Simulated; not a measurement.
**Single-point calculation, with input and output: Al6As7H20 (charge +1)**

The run: single-point calculation of Al6As7H20 (Al6As7 zinc blende off sphere), charge +1. Method and program: RKS M06-2X/6-31G*.

The geometry comes from this level: PBE-D4/def2-SVP.

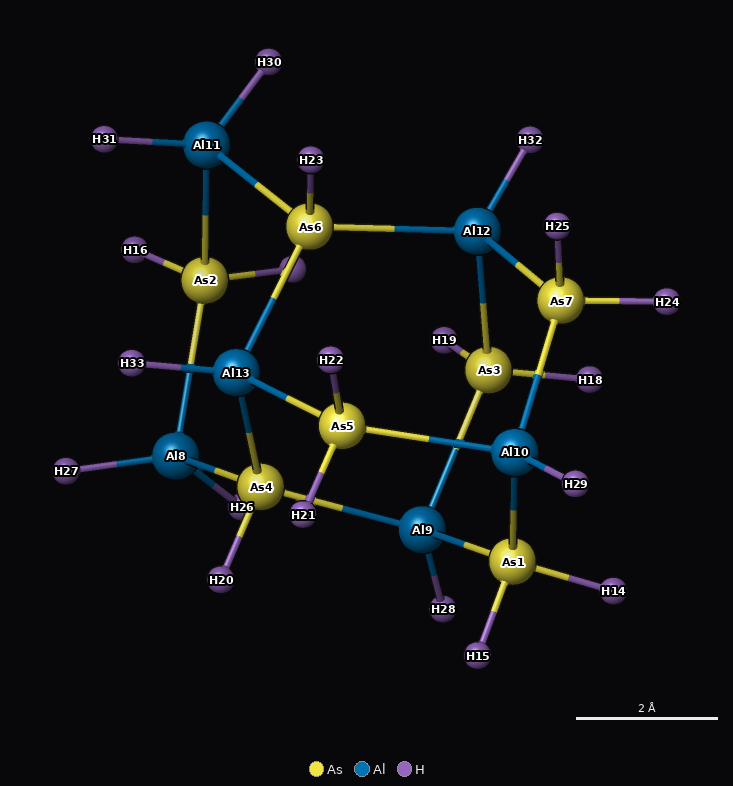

Fig. 1: The structure as given in the input (ball-and-stick view, seen at a tilt; atoms are numbered from 1 in the order of the input). Sticks mark near contacts. Bond lengths as drawn: Al–As 2.46 to 2.57 Å, Al–H 1.59 to 1.60 Å and As–H 1.52 to 1.53 Å.

### Input file
```yaml
crystal:
  periodic: [false, false, false]
  atoms:
    - {symbol: As, position_ang: [0.750266, -3.458959, 0.584518]}
    - {symbol: As, position_ang: [-2.321555, 2.423367, -1.994588]}
    - {symbol: As, position_ang: [0.694666, -0.788156, -2.185265]}
    - {symbol: As, position_ang: [-2.122961, -0.646246, 0.405092]}
    - {symbol: As, position_ang: [0.722925, -0.702401, 3.226905]}
    - {symbol: As, position_ang: [0.598423, 2.128408, 0.422060]}
    - {symbol: As, position_ang: [3.428242, -0.663833, 0.513381]}
    - {symbol: Al, position_ang: [-3.755980, 0.470720, -1.227918]}
    - {symbol: Al, position_ang: [-0.898441, -2.295202, -0.946456]}
    - {symbol: Al, position_ang: [2.332066, -2.256185, 2.112733]}
    - {symbol: Al, position_ang: [-0.692994, 3.968913, -0.806593]}
    - {symbol: Al, position_ang: [2.164176, 0.899958, -1.026645]}
    - {symbol: Al, position_ang: [-0.852642, 0.819513, 1.945739]}
    - {symbol: H, position_ang: [1.536155, -4.528106, -0.164790]}
    - {symbol: H, position_ang: [-0.058340, -4.388403, 1.479882]}
    - {symbol: H, position_ang: [-3.322248, 3.361359, -2.662657]}
    - {symbol: H, position_ang: [-1.632229, 1.975455, -3.282811]}
    - {symbol: H, position_ang: [1.544125, -1.603242, -3.151409]}
    - {symbol: H, position_ang: [-0.129305, -0.028820, -3.217482]}
    - {symbol: H, position_ang: [-2.987518, -1.526159, 1.304226]}
    - {symbol: H, position_ang: [-0.048323, -1.544171, 4.236611]}
    - {symbol: H, position_ang: [1.537962, 0.116825, 4.220434]}
    - {symbol: H, position_ang: [1.561840, 2.865578, 1.350225]}
    - {symbol: H, position_ang: [4.505391, -1.429958, -0.244522]}
    - {symbol: H, position_ang: [4.350087, 0.207323, 1.356193]}
    - {symbol: H, position_ang: [-3.822101, -0.564389, -2.447776]}
    - {symbol: H, position_ang: [-4.958990, 1.059070, -0.364153]}
    - {symbol: H, position_ang: [-1.657631, -3.352933, -1.855541]}
    - {symbol: H, position_ang: [3.297536, -3.149543, 3.001347]}
    - {symbol: H, position_ang: [0.309060, 4.572478, -1.892724]}
    - {symbol: H, position_ang: [-1.511098, 4.735834, 0.327170]}
    - {symbol: H, position_ang: [3.154406, 1.667703, -2.002795]}
    - {symbol: H, position_ang: [-1.714971, 1.654212, 2.987618]}
basis:
  gaussian: {orbitals: "6-31G*"}
total_charge: 1
hamiltonian: {xc: {name: M06-2X}}
scf: {lower_state_search: off}
```

Launch command:
```bash
dft run in.yaml --threads 2 --pin off --events-out ev --progress --plain --max-ram 32768MiB --backend cuda --devices 0, --max-vram 18GiB
```

### Log
```
Error: YAML parse error: error: line 40 column 19: hamiltonian.xc: no functional is named "M06-2X"; the names, which are not case-sensitive, are SVWN5, SPW92, PBE, PBE0, PBEsol, revPBE, revPBE0, RPBE, rPW86-PBE, HSE06, wPBEh, LC-wPBE, HISS, HF, BLYP, B3LYP, B3LYP5, BHLYP, CAM-B3LYP, r2SCAN, r2SCANh, r2SCAN0, r2SCAN50, B97, wB97, wB97X, wB97X-V, B97M-V, wB97M-V, B2PLYP, B2GP-PLYP, PBE0-DH, PBE-QIDH
  --> <input>:40:19
   |
38 |   gaussian: {orbitals: "6-31G*"}
39 | total_charge: 1
40 | hamiltonian: {xc: {name: M06-2X}}
   |                   ^ hamiltonian.xc: no functional is named "M06-2X"; the names, which are not case-sensitive, are SVWN5, SPW92, PBE, PBE0, PBEsol, revPBE, revPBE0, RPBE, rPW86-PBE, HSE06, wPBEh, LC-wPBE, HISS, HF, BLYP, B3LYP, B3LYP5, BHLYP, CAM-B3LYP, r2SCAN, r2SCANh, r2SCAN0, r2SCAN50, B97, wB97, wB97X, wB97X-V, B97M-V, wB97M-V, B2PLYP, B2GP-PLYP, PBE0-DH, PBE-QIDH
41 | scf: {lower_state_search: off}
   |
```

### Outcome

```json
{"quantity": "outcome", "value": "refused by the program"}
{"quantity": "hardware", "value": "2 CPU threads and a GPU, shared host"}
```

### Diagnosis

The input was spoiled on purpose: method. The program refused the input: “YAML parse error: error: line 40 column 19: hamiltonian.xc: no functional is named "M06-2X" …”

Timing: the run behind this (33 atoms in its input) lasted 0.05 s of wall time on one NVIDIA H100 GPU, with 2 threads of AMD EPYC 7R13. The machine and GPU were shared, so the time is rough. The program was a development build.
